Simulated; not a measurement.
# MgSi3: structure types compared, part 2 of 4

2 trial structures of MgSi3 are relaxed, then compared.

DFT PBE, scalar-relativistic, plane waves, PAW. Earlier steps stand in the parts before.

**3. Coarse relaxation (candidate A)**

The input, input.yaml:

```yaml
crystal:
  lattice:
    - [4.1700485842, 0.0, 0.0]
    - [-2.0850242921, 3.611368009, 0.0]
    - [0.0, 0.0, 4.4010535503]
  atoms:
    - { symbol: Mg, position: [0.0, 0.0, 0.0] }
    - { symbol: Si, position: [0.0, 0.0, 0.5] }
    - { symbol: Si, position: [0.3333333333, 0.6666666667, 0.0] }
    - { symbol: Si, position: [0.6666666667, 0.3333333333, 0.0] }
basis:
  ecutwfc: 420
kpoints:
  mp_grid: { grid: [6, 6, 4] }
hamiltonian:
  xc: pbe
scf:
  occupations: { method: gaussian, width: 0.1 }
  lower_state_search: "off"
output:
  forces: true
  stress: true
  eigenvalues: true
relax:
  adjacent_minimum: "off"
  f_tol: 0.04
  max_steps: 70
  cell: { stress_tol: 0.4 }
```

Command:

```
dft run input.yaml --threads 1 --pin off --max-ram 2560MiB --backend cpu --events-out ev --progress --plain --runs-dir out
```

What it wrote:

```text
Warning: RAYON_NUM_THREADS=1 ignored (pool sized by the plan → 1); use --threads N
Engine: dft, aarch64-unknown-linux-gnu
Pseudopotentials: kind: paw
Pseudopotential: Mg, paw, valence charge 10, recommended cutoff 420 eV (normal), Mg.paw
Pseudopotential: Si, paw, valence charge 4, recommended cutoff 420 eV (normal), Si.paw
Functional definition: PBE
  parameter kappa = 0.804
  parameter beta = 0.06672455060314922
  exchange = pbe_x(kappa = kappa, mu = beta*pi^2/3)
  correlation = pbe_c(beta = beta)
Crystal: 4 atoms, lattice volume = 66.278 Å³
Basis set: ecut = 420 eV, 1269 PW (Γ), exchange–correlation on 60×60×60 points (8 copies of the dense FFT grid, shifted against one another)
Bands: 15, of which v1, the nominal top of the filled ones, is band 11 counted from 1 (10 counted from 0)
Symmetry: 24 space group operations
Space group: P6/mmm (ITA 191), of the structure as read, at distance tolerance 4.0e-5 Å
k-points: 21 of 144
Non-local potential: Mg, projectors of the file, l = 0: 3, l = 1: 2, l = 2: 1
Non-local potential: Si, projectors of the file, l = 0: 2, l = 1: 2, l = 2: 2
PAW form: soft (Blöchl's): semilocal exchange-correlation on the pseudo side does not see the compensation charge
PAW one-centre angular grid: Mg, 110 points (default); XC on 64 Gauss nodes
PAW one-centre angular grid: Si, 110 points (default); XC on 64 Gauss nodes
Initial density: superposition of atomic densities (neutral atoms: chi_scale 0, normalization atom), corrected by the library's trained network
Initial wavefunctions: pseudopotential atomic-orbital guess
Functional: x = pbe(κ = 0.804, μ = 0.2195149727645171), c = pbe(β = 0.06672455060314922)
SCF iter   1: F=—  HF=-3825.365661 eV  |F-HF|=—  |Δ(HF+E_count)|=         —  Δρ=4.52e-3  dr2=3.13e-2  ethr=1.77e-3  ⟨swp⟩=5.9  Hψ=1846  notcnv=0
preconditioner: auto → Resta (q_TF=auto, 2.270 Å⁻¹)  ε∞=6.5  [insulator: Δε(μ)=0.120 eV  Ē_g=7.270 eV  σ=0.100 eV  W_gap=0.59  n_scr=20 (ndim 8)  ℏωp=17.1 eV  f_vac=0.000  D(μ)=1.85/eV (n_scr^D=8)  ε∞_Penn≈6.5]
SCF iter   2: F=—  HF=-3825.360107 eV  |F-HF|=—  |Δ(HF+E_count)|=   5.55e-3  Δρ=1.80e-3  dr2=2.38e-3  ethr=1.42e-4  ⟨swp⟩=1.2  Hψ=506  notcnv=0
preconditioner: auto → Kerker (q_TF=auto, 2.270 Å⁻¹)  [metal: Δε(μ)=0.077 eV  Ē_g=7.272 eV  σ=0.100 eV  W_gap=0.41  n_scr=20 (ndim 8)  ℏωp=17.1 eV  f_vac=0.000  D(μ)=2.03/eV (n_scr^D=20)]
SCF iter   3: F=—  HF=-3825.360014 eV  |F-HF|=—  |Δ(HF+E_count)|=   9.27e-5  Δρ=8.23e-4  dr2=4.47e-4  ethr=1.08e-5  ⟨swp⟩=2.1  Hψ=516  notcnv=0
SCF iter   4: F=—  HF=-3825.360045 eV  |F-HF|=—  |Δ(HF+E_count)|=   3.16e-5  Δρ=1.98e-4  dr2=1.48e-5  ethr=2.03e-6  ⟨swp⟩=2.1  Hψ=471  notcnv=0
SCF iter   5: F=—  HF=-3825.360131 eV  |F-HF|=—  |Δ(HF+E_count)|=   8.54e-5  Δρ=5.01e-5  dr2=1.24e-6  ethr=6.73e-8  ⟨swp⟩=2.0  Hψ=546  notcnv=0
SCF iter   6: F=-3825.360131 eV  HF=-3825.360131 eV  |F-HF|=1.48e-8  |Δ(HF+E_count)|=   6.08e-7  Δρ=1.01e-5  dr2=7.15e-8  ethr=4.55e-10  ⟨swp⟩=4.0  Hψ=1621  notcnv=0
SCF 1 converged in 6 iterations: F = -3825.360131 eV  dr2 = 7.15e-8
relax step   1: F+E_penalty+E_count = -3825.36013146 eV  Δ(F+E_penalty+E_count) = +0.000e0 eV  max|allowed force component| = 4.071e-16 eV/Å  Δτ_max = 0.0000 Å  P = +27.174 GPa  Ω = 66.278 Å³  (6 SCF iters, dr2 threshold 1.00e-7 eV, accepted)
Crystal: 4 atoms, lattice volume = 74.522 Å³
Basis set: ecut = 420 eV, 1461 PW (Γ), exchange–correlation on 60×60×60 points (8 copies of the dense FFT grid, shifted against one another)
Initial density: handed on by an earlier stage of this run
Initial wavefunctions: those handed on with the density
iter 1 solved again at ethr=4.01e-4 eV; its pass at ethr=3.10e-3 eV (dr2=8.83e-2 eV) is discarded
SCF iter   1: F=—  HF=-3826.423905 eV  |F-HF|=—  |Δ(HF+E_count)|=         —  Δρ=6.83e-3  dr2=8.95e-2  ethr=4.01e-4  ⟨swp⟩=1.0  Hψ=2144  notcnv=0
preconditioner: auto → Kerker (q_TF=auto, 2.226 Å⁻¹)  [metal: Δε(μ)=0.052 eV  Ē_g=6.759 eV  σ=0.100 eV  W_gap=0.29  n_scr=20 (ndim 8)  ℏωp=16.1 eV  f_vac=0.000  D(μ)=2.59/eV (n_scr^D=20)]
SCF iter   2: F=—  HF=-3826.405205 eV  |F-HF|=—  |Δ(HF+E_count)|=   1.87e-2  Δρ=4.31e-3  dr2=3.41e-2  ethr=4.01e-4  ⟨swp⟩=1.1  Hψ=317  notcnv=0
SCF iter   3: F=—  HF=-3826.394333 eV  |F-HF|=—  |Δ(HF+E_count)|=   1.09e-2  Δρ=9.59e-4  dr2=1.90e-3  ethr=1.55e-4  ⟨swp⟩=2.7  Hψ=469  notcnv=0
SCF iter   4: F=—  HF=-3826.394182 eV  |F-HF|=—  |Δ(HF+E_count)|=   1.51e-4  Δρ=4.22e-4  dr2=2.26e-4  ethr=8.62e-6  ⟨swp⟩=2.4  Hψ=469  notcnv=0
SCF iter   5: F=—  HF=-3826.394402 eV  |F-HF|=—  |Δ(HF+E_count)|=   2.20e-4  Δρ=8.35e-5  dr2=6.41e-6  ethr=1.03e-6  ⟨swp⟩=2.1  Hψ=453  notcnv=0
SCF iter   6: F=—  HF=-3826.394408 eV  |F-HF|=—  |Δ(HF+E_count)|=   6.05e-6  Δρ=2.37e-5  dr2=5.50e-7  ethr=2.91e-8  ⟨swp⟩=2.0  Hψ=547  notcnv=0
SCF iter   7: F=-3826.394408 eV  HF=-3826.394408 eV  |F-HF|=3.28e-8  |Δ(HF+E_count)|=   3.21e-7  Δρ=6.04e-6  dr2=2.65e-8  ethr=1.82e-9  ⟨swp⟩=5.6  Hψ=1430  notcnv=0
SCF 2 converged in 7 iterations: F = -3826.394408 eV  dr2 = 2.65e-8
relax step   2: F+E_penalty+E_count = -3826.39440808 eV  Δ(F+E_penalty+E_count) = -1.034e0 eV  max|allowed force component| = 3.701e-16 eV/Å  Δτ_max = 0.0000 Å  P = +14.010 GPa  Ω = 74.522 Å³  energy of the carried Pulay correction = -1.218e-3 eV  (7 SCF iters, dr2 threshold 4.00e-7 eV, accepted)
Crystal: 4 atoms, lattice volume = 84.369 Å³
Basis set: ecut = 420 eV, 1631 PW (Γ), exchange–correlation on 60×60×60 points (8 copies of the dense FFT grid, shifted against one another)
iter 1 solved again at ethr=2.97e-4 eV; its pass at ethr=3.10e-3 eV (dr2=6.54e-2 eV) is discarded
SCF iter   1: F=—  HF=-3826.987110 eV  |F-HF|=—  |Δ(HF+E_count)|=         —  Δρ=5.74e-3  dr2=6.65e-2  ethr=2.97e-4  ⟨swp⟩=1.0  Hψ=2147  notcnv=0
preconditioner: auto → Kerker (q_TF=auto, 2.181 Å⁻¹)  [metal: Δε(μ)=0.041 eV  Ē_g=6.283 eV  σ=0.100 eV  W_gap=0.22  n_scr=20 (ndim 8)  ℏωp=15.1 eV  f_vac=0.000  D(μ)=3.20/eV (n_scr^D=22)]
SCF iter   2: F=—  HF=-3826.972371 eV  |F-HF|=—  |Δ(HF+E_count)|=   1.47e-2  Δρ=3.68e-3  dr2=2.87e-2  ethr=2.97e-4  ⟨swp⟩=1.0  Hψ=315  notcnv=0
SCF iter   3: F=—  HF=-3826.962951 eV  |F-HF|=—  |Δ(HF+E_count)|=   9.42e-3  Δρ=8.25e-4  dr2=1.42e-3  ethr=1.31e-4  ⟨swp⟩=2.5  Hψ=469  notcnv=0
SCF iter   4: F=—  HF=-3826.962987 eV  |F-HF|=—  |Δ(HF+E_count)|=   3.69e-5  Δρ=3.96e-4  dr2=2.45e-4  ethr=6.44e-6  ⟨swp⟩=2.3  Hψ=531  notcnv=0
SCF iter   5: F=—  HF=-3826.963179 eV  |F-HF|=—  |Δ(HF+E_count)|=   1.91e-4  Δρ=7.75e-5  dr2=7.98e-6  ethr=1.11e-6  ⟨swp⟩=2.1  Hψ=460  notcnv=0
SCF iter   6: F=—  HF=-3826.963189 eV  |F-HF|=—  |Δ(HF+E_count)|=   1.03e-5  Δρ=1.91e-5  dr2=4.63e-7  ethr=3.63e-8  ⟨swp⟩=2.3  Hψ=518  notcnv=0
SCF iter   7: F=-3826.963190 eV  HF=-3826.963190 eV  |F-HF|=1.41e-9  |Δ(HF+E_count)|=   6.69e-7  Δρ=5.09e-6  dr2=1.95e-8  ethr=1.82e-9  ⟨swp⟩=5.6  Hψ=1457  notcnv=0
SCF 3 converged in 7 iterations: F = -3826.963190 eV  dr2 = 1.95e-8
relax step   3: F+E_penalty+E_count = -3826.96318953 eV  Δ(F+E_penalty+E_count) = -5.688e-1 eV  max|allowed force component| = 5.875e-16 eV/Å  Δτ_max = 0.0000 Å  P = +5.172 GPa  Ω = 84.369 Å³  energy of the carried Pulay correction = -2.494e-3 eV  (7 SCF iters, dr2 threshold 4.00e-7 eV, accepted)
Crystal: 4 atoms, lattice volume = 96.276 Å³
Basis set: ecut = 420 eV, 1895 PW (Γ), exchange–correlation on 60×60×60 points (8 copies of the dense FFT grid, shifted against one another)
iter 1 solved again at ethr=4.98e-4 eV; its pass at ethr=3.10e-3 eV (dr2=1.10e-1 eV) is discarded
SCF iter   1: F=—  HF=-3827.113891 eV  |F-HF|=—  |Δ(HF+E_count)|=         —  Δρ=5.73e-3  dr2=1.11e-1  ethr=4.98e-4  ⟨swp⟩=1.0  Hψ=2243  notcnv=0
preconditioner: auto → Kerker (q_TF=auto, 2.133 Å⁻¹)  [metal: Δε(μ)=0.020 eV  Ē_g=5.845 eV  σ=0.100 eV  W_gap=0.11  n_scr=20 (ndim 8)  ℏωp=14.2 eV  f_vac=0.000  D(μ)=3.86/eV (n_scr^D=28)]
SCF iter   2: F=—  HF=-3827.092526 eV  |F-HF|=—  |Δ(HF+E_count)|=   2.14e-2  Δρ=3.48e-3  dr2=3.74e-2  ethr=4.98e-4  ⟨swp⟩=1.0  Hψ=316  notcnv=0
SCF iter   3: F=—  HF=-3827.081272 eV  |F-HF|=—  |Δ(HF+E_count)|=   1.13e-2  Δρ=1.07e-3  dr2=4.36e-3  ethr=1.70e-4  ⟨swp⟩=2.3  Hψ=466  notcnv=0
SCF iter   4: F=—  HF=-3827.080525 eV  |F-HF|=—  |Δ(HF+E_count)|=   7.47e-4  Δρ=5.18e-4  dr2=5.25e-4  ethr=1.98e-5  ⟨swp⟩=2.5  Hψ=533  notcnv=0
SCF iter   5: F=—  HF=-3827.080732 eV  |F-HF|=—  |Δ(HF+E_count)|=   2.07e-4  Δρ=1.85e-4  dr2=4.03e-5  ethr=2.39e-6  ⟨swp⟩=2.6  Hψ=552  notcnv=0
SCF iter   6: F=—  HF=-3827.080686 eV  |F-HF|=—  |Δ(HF+E_count)|=   4.55e-5  Δρ=5.33e-5  dr2=4.34e-6  ethr=1.83e-7  ⟨swp⟩=2.0  Hψ=551  notcnv=0
SCF iter   7: F=-3827.080694 eV  HF=-3827.080694 eV  |F-HF|=2.93e-7  |Δ(HF+E_count)|=   7.50e-6  Δρ=1.26e-5  dr2=2.16e-7  ethr=1.82e-9  ⟨swp⟩=4.0  Hψ=1681  notcnv=0
SCF 4 converged in 7 iterations: F = -3827.080694 eV  dr2 = 2.16e-7
relax step   4: F+E_penalty+E_count = -3827.08069427 eV  Δ(F+E_penalty+E_count) = -1.175e-1 eV  max|allowed force component| = 2.035e-16 eV/Å  Δτ_max = 0.0000 Å  P = -1.317 GPa  Ω = 96.276 Å³  energy of the carried Pulay correction = -3.829e-3 eV  (7 SCF iters, dr2 threshold 4.00e-7 eV, accepted)
Crystal: 4 atoms, lattice volume = 93.623 Å³
Basis set: ecut = 420 eV, 1871 PW (Γ), exchange–correlation on 60×60×60 points (8 copies of the dense FFT grid, shifted against one another)
iter 1 solved again at ethr=2.36e-5 eV; its pass at ethr=3.10e-3 eV (dr2=5.19e-3 eV) is discarded
SCF iter   1: F=—  HF=-3827.095899 eV  |F-HF|=—  |Δ(HF+E_count)|=         —  Δρ=1.22e-3  dr2=5.27e-3  ethr=2.36e-5  ⟨swp⟩=1.0  Hψ=2081  notcnv=0
preconditioner: auto → Kerker (q_TF=auto, 2.143 Å⁻¹)  [metal: Δε(μ)=0.041 eV  Ē_g=5.964 eV  σ=0.100 eV  W_gap=0.23  n_scr=20 (ndim 8)  ℏωp=14.4 eV  f_vac=0.000  D(μ)=3.20/eV (n_scr^D=20)]
SCF iter   2: F=—  HF=-3827.094907 eV  |F-HF|=—  |Δ(HF+E_count)|=   9.93e-4  Δρ=6.79e-4  dr2=1.40e-3  ethr=2.36e-5  ⟨swp⟩=1.0  Hψ=316  notcnv=0
SCF iter   3: F=—  HF=-3827.094497 eV  |F-HF|=—  |Δ(HF+E_count)|=   4.10e-4  Δρ=2.12e-4  dr2=1.80e-4  ethr=6.34e-6  ⟨swp⟩=2.0  Hψ=441  notcnv=0
SCF iter   4: F=—  HF=-3827.094417 eV  |F-HF|=—  |Δ(HF+E_count)|=   7.97e-5  Δρ=8.74e-5  dr2=1.46e-5  ethr=8.16e-7  ⟨swp⟩=2.5  Hψ=453  notcnv=0
SCF iter   5: F=—  HF=-3827.094422 eV  |F-HF|=—  |Δ(HF+E_count)|=   4.50e-6  Δρ=2.84e-5  dr2=9.57e-7  ethr=6.64e-8  ⟨swp⟩=2.1  Hψ=519  notcnv=0
SCF iter   6: F=-3827.094423 eV  HF=-3827.094422 eV  |F-HF|=1.22e-7  |Δ(HF+E_count)|=   6.07e-7  Δρ=8.09e-6  dr2=8.29e-8  ethr=1.82e-9  ⟨swp⟩=5.2  Hψ=1504  notcnv=0
SCF 5 converged in 6 iterations: F = -3827.094423 eV  dr2 = 8.29e-8
relax step   5: F+E_penalty+E_count = -3827.09442251 eV  Δ(F+E_penalty+E_count) = -1.373e-2 eV  max|allowed force component| = 5.921e-16 eV/Å  Δτ_max = 0.0000 Å  P = -0.178 GPa  Ω = 93.623 Å³  energy of the carried Pulay correction = -3.552e-3 eV  (6 SCF iters, dr2 threshold 4.00e-7 eV, accepted)
Basis set: ecut = 420 eV, 1871 PW (Γ), exchange–correlation on 64×64×72 points (8 copies of the dense FFT grid, shifted against one another)
Initial wavefunctions: pseudopotential atomic-orbital guess (no wavefunctions were taken with the density)
iter 1 solved again at ethr=4.10e-7 eV; its pass at ethr=3.10e-3 eV (dr2=9.02e-5 eV) is discarded
SCF iter   1: F=—  HF=-3827.112667 eV  |F-HF|=—  |Δ(HF+E_count)|=         —  Δρ=3.61e-4  dr2=1.36e-5  ethr=4.10e-7  ⟨swp⟩=3.0  Hψ=2639  notcnv=0
preconditioner: auto → Kerker (q_TF=auto, 2.143 Å⁻¹)  [metal: Δε(μ)=0.052 eV  Ē_g=5.956 eV  σ=0.100 eV  W_gap=0.28  n_scr=20 (ndim 8)  ℏωp=14.4 eV  f_vac=0.000  D(μ)=3.35/eV (n_scr^D=22)]
SCF iter   2: F=—  HF=-3827.112911 eV  |F-HF|=—  |Δ(HF+E_count)|=   2.44e-4  Δρ=1.84e-4  dr2=3.74e-6  ethr=6.19e-8  ⟨swp⟩=2.0  Hψ=552  notcnv=0
SCF iter   3: F=—  HF=-3827.112990 eV  |F-HF|=—  |Δ(HF+E_count)|=   7.86e-5  Δρ=3.16e-5  dr2=2.66e-7  ethr=1.70e-8  ⟨swp⟩=2.0  Hψ=531  notcnv=0
SCF iter   4: F=—  HF=-3827.112990 eV  |F-HF|=—  |Δ(HF+E_count)|=   9.13e-7  Δρ=3.97e-6  dr2=2.82e-8  ethr=1.21e-9  ⟨swp⟩=2.0  Hψ=468  notcnv=0
SCF iter   5: F=—  HF=-3827.112990 eV  |F-HF|=—  |Δ(HF+E_count)|=   2.32e-8  Δρ=1.32e-6  dr2=5.80e-9  ethr=1.28e-10  ⟨swp⟩=2.0  Hψ=435  notcnv=0
SCF iter   6: F=-3827.112990 eV  HF=-3827.112990 eV  |F-HF|=5.91e-11  |Δ(HF+E_count)|=   1.30e-9  Δρ=5.74e-7  dr2=5.87e-10  ethr=1.16e-11  ⟨swp⟩=4.1  Hψ=1031  notcnv=0
SCF 6 converged in 6 iterations: F = -3827.112990 eV  dr2 = 5.87e-10
relax step   6: F+E_penalty+E_count = -3827.11299045 eV  Δ(F+E_penalty+E_count) = -1.857e-2 eV  max|allowed force component| = 5.921e-16 eV/Å  Δτ_max = 0.0000 Å  P = +0.040 GPa  Ω = 93.623 Å³  stress off target by 2.89e-1 GPa  SCF on the basis re-selected at this cell (its energy is not comparable with the rows above)  (6 SCF iters)
basis re-selected at this cell: Δ(F+E_penalty+E_count) = -1.857e-2 eV, ΔP = +0.218 GPa vs the last step (what re-selecting the basis moved, of the pressure what is left beyond the Pulay correction that the steps carried, after the strain that the cell walked since its last selection, with what the two solves' SCF thresholds leave and, on support functions, any second-order correction that the steps lacked; it is no measure of the basis error at this ecutwfc). The dense FFT grid was sized anew with the basis: this SCF ran on 32×32×36 points, the steps before it on 30×30×30, so part of this shift can come from that change (see relax.cell in the input reference). This SCF's stress stands 2.89e-1 GPa from its target on what of the cell is left free (relax.cell.stress_tol is 4.00e-1 GPa) and its largest allowed force component is 5.92e-16 eV/Å (relax.f_tol is 4.00e-2 eV/Å): within both
SCF converged after 6 iterations
Free energy (F): -3827.112990 eV
Harris-Foulkes:  -3827.112990 eV  (|F-HF|=5.91e-11)
Internal energy: -3827.096249 eV  (E = F + TS)
E sigma→0 (E₀):  -3827.104620 eV
Entropy (-TS):   -0.016742 eV (-4.185 meV/atom)
Fermi energy:    4.890037 eV
--- Per-component energies (eV) ---
  E_band       = -356.385224
  E_kinetic    = 186.920739
  E_local      = -2098.987457  (includes V_loc(G=0)·N_el)
  E_nonlocal   = 173.633367
  E_hartree    = 792.678337
  E_xc         = -190.915099
  E_vxc        = -172.441053  (∫ρ·V_xc dr)
  E_paw        = -1827.197918  (= ΣΔE_a)
  E_vpaw       = -30.867028  (= ΣTr[D̂ρ^β])
  E_aug_tail   = 0.000023  (compensation charges beyond the density's cutoff)
  E_ewald      = -863.228242
  E_smearing   = -0.016742  (= −TS)
  E_closure    = 0.000000  (closes the sum)
  Σ components = -3827.112990   (vs F -3827.112990, Δ=0.00e0)
--- Forces (eV/Å), atoms counted from 1 ---
  atom   1  Mg    -0.00000000    -0.00000000     0.00000000
  atom   2  Si     0.00000000    -0.00000000     0.00000000
  atom   3  Si    -0.00000000     0.00000000    -0.00000000
  atom   4  Si    -0.00000000    -0.00000000     0.00000000
  max |Σ_I F_I| component: 3.70e-17 eV/Å
--- Stress (GPa, compression-positive) ---
       -0.084603       0.000000      -0.000000
       -0.000000      -0.084603      -0.000000
       -0.000000      -0.000000       0.289167
  P = ⅓ Tr σ = 0.0400 GPa (0.400 kbar)
--- Band table (eV; the first three rows and the last of 21) ---
  k-point 0: bands = ["-70.3368", "-37.1034", "-37.1034", "-37.0789", "-5.7735", "-1.3331", "1.4594", "2.0496", "2.4429", "2.4429", "3.7532", "3.7532", "6.9174", "7.3591", "7.7056"]
  k-point 1: bands = ["-70.3368", "-37.1034", "-37.1034", "-37.0790", "-5.6057", "-2.0861", "2.0987", "2.4556", "2.4856", "2.4856", "4.0338", "4.0338", "5.8977", "6.6241", "6.6241"]
  k-point 2: bands = ["-70.3368", "-37.1034", "-37.1034", "-37.0791", "-5.3958", "-2.6974", "2.1501", "2.5299", "2.5299", "4.0541", "4.2364", "4.5541", "4.5541", "5.5975", "5.5975"]
  k-point 20: bands = ["-70.3368", "-37.1037", "-37.1037", "-37.0791", "-3.0479", "-3.0479", "-1.9533", "-0.7346", "2.5868", "2.5868", "5.1127", "6.3352", "6.3352", "7.8154", "7.8154"]
--- Relaxed structure (5 steps of the walk, 5 accepted, 1 SCFs on fresh bases) ---
  F+E_penalty+E_count = -3827.11299045 eV   max|allowed force component| = 5.921e-16 eV/Å   (the final SCF, on the basis selected at the relaxed cell)
  cell:  # Å, volume = 93.6230 Å³
    - [4.64248519575047, -6.74741381639823e-33, -1.9522008373609998e-17]
    - [-2.321242597875235, 4.02051011621308, 9.761004186805e-18]
    - [-2.060345401883197e-17, 2.2341004225632945e-33, 5.015922226198905]
  atoms:
    - { symbol: Mg, position: [2.542188627759192e-34, 1.4665653940322014e-34, 0.0] }
    - { symbol: Si, position: [0.0, -1.7332136474926008e-34, 0.4999999999999999] }
    - { symbol: Si, position: [0.33333333333333326, 0.6666666666666666, -6.525025529764301e-34] }
    - { symbol: Si, position: [0.6666666666666667, 0.33333333333333326, 7.703719777548943e-34] }
```

It took 11 s on 1 thread of Arm Neoverse V2, shared host; peak memory 0.3 GiB.

The steps of the relaxation:

| step | energy from step 1 (eV/cell) | largest force component (eV/Å) | pressure (GPa) | volume (Å³) |
| --- | --- | --- | --- | --- |
| 1 | 0.0000 | 0.0000 | 27.17 | 66.28 |
| 2 | -1.0343 | 0.0000 | 14.01 | 74.52 |
| 3 | -1.6031 | 0.0000 | 5.17 | 84.37 |
| 4 | -1.7206 | 0.0000 | -1.32 | 96.28 |
| 5 | -1.7343 | 0.0000 | -0.18 | 93.62 |
| 6 | -1.7529 | 0.0000 | 0.04 | 93.62 |

Step 1 is the start. Step 6 repeats the geometry before it on a plane-wave basis chosen anew for that cell, so its energy need not be comparable with the rows above.

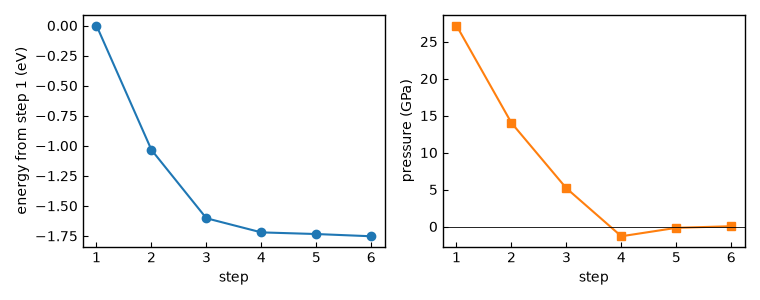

Energy and pressure along the relaxation.

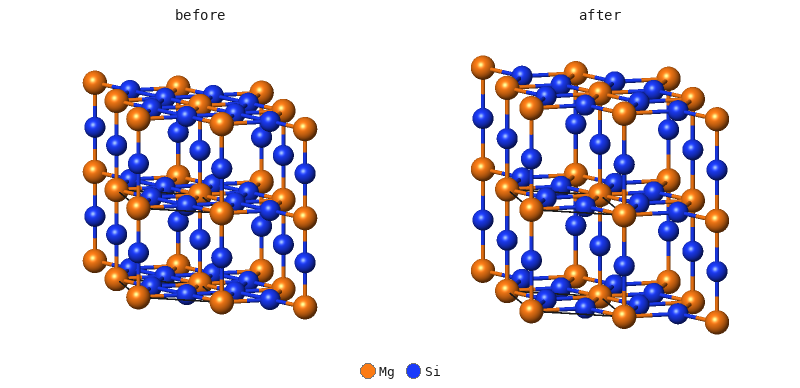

Before and after, at one scale.

|  | before | after | change |
| --- | --- | --- | --- |
| a (Å) | 4.170 | 4.642 | +11.3 % |
| b (Å) | 4.170 | 4.642 | +11.3 % |
| c (Å) | 4.401 | 5.016 | +14.0 % |
| volume (Å³/atom) | 16.57 | 23.41 | +41.3 % |
| shortest distance (Å) | 2.201 | 2.508 | +14.0 % |
| space group (0.01 Å) | P6/mmm | P6/mmm | same |

Forces and stress were held to the start's 24 operations: a distortion of lower symmetry was not tested.

**4. Full relaxation (candidate A)**

The input, input.yaml:

```yaml
crystal:
  lattice:
    - [4.6424851958, 0.0, 0.0]
    - [-2.3212425979, 4.0205101162, 0.0]
    - [0.0, 0.0, 5.0159222262]
  atoms:
    - { symbol: Mg, position: [0.0, 0.0, 0.0] }
    - { symbol: Si, position: [0.0, 0.0, 0.5] }
    - { symbol: Si, position: [0.3333333333, 0.6666666667, 0.0] }
    - { symbol: Si, position: [0.6666666667, 0.3333333333, 0.0] }
basis:
  ecutwfc: 420
kpoints:
  mp_grid: { grid: [12, 12, 10] }
hamiltonian:
  xc: pbe
scf:
  occupations: { method: gaussian, width: 0.1 }
output:
  forces: true
  stress: true
  eigenvalues: true
relax:
  adjacent_minimum: "off"
  f_tol: 0.01
  max_steps: 80
  cell: { stress_tol: 0.05 }
```

Command:

```
dft run input.yaml --threads 1 --pin off --max-ram 2560MiB --backend cpu --events-out ev --progress --plain --runs-dir out
```

What it wrote, shortened:

```text
Warning: RAYON_NUM_THREADS=1 ignored (pool sized by the plan → 1); use --threads N
[...]
[... 4 set-up lines as earlier in the session ...]
[...]
Crystal: 4 atoms, lattice volume = 93.623 Å³
[...]
  cell:  # Å, volume = 93.4610 Å³
    - [4.627488999468209, 0.0, 0.0]
    - [-2.3137444997341046, 4.007523029272503, 0.0]
    - [0.0, 0.0, 5.039747499965951]
  atoms:
    - { symbol: Mg, position: [-8.566143044311146e-35, -3.131135221770525e-35, 0.0] }
    - { symbol: Si, position: [-1.1749161025362524e-34, -1.7102734617718685e-34, 0.5000000000000001] }
    - { symbol: Si, position: [0.33333333333333337, 0.6666666666666669, 0.0] }
    - { symbol: Si, position: [0.6666666666666667, 0.33333333333333337, 0.0] }
```

It took 41 s on 1 thread of Arm Neoverse V2, shared host; peak memory 0.43 GiB.

The steps of the relaxation:

| step | energy from step 1 (eV/cell) | largest force component (eV/Å) | pressure (GPa) | volume (Å³) |
| --- | --- | --- | --- | --- |
| 1 | 0.0000 | 0.0000 | -0.11 | 93.62 |
| 2 | -0.0014 | 0.0000 | -0.01 | 93.47 |
| 3 | -0.0015 | 0.0000 | 0.00 | 93.46 |
| 4 | -0.0015 | 0.0000 | 0.00 | 93.46 |

Step 1 is the start. Step 4 repeats the geometry before it on a plane-wave basis chosen anew for that cell, so its energy need not be comparable with the rows above.

|  | before | after | change |
| --- | --- | --- | --- |
| a (Å) | 4.642 | 4.627 | -0.3 % |
| b (Å) | 4.642 | 4.627 | -0.3 % |
| c (Å) | 5.016 | 5.040 | +0.5 % |
| volume (Å³/atom) | 23.41 | 23.37 | -0.2 % |
| shortest distance (Å) | 2.508 | 2.520 | +0.5 % |
| space group (0.01 Å) | P6/mmm | P6/mmm | same |

The run keeps the 24 symmetry operations of the start, so it could not have lowered the symmetry.

[end of part 2 of 4]
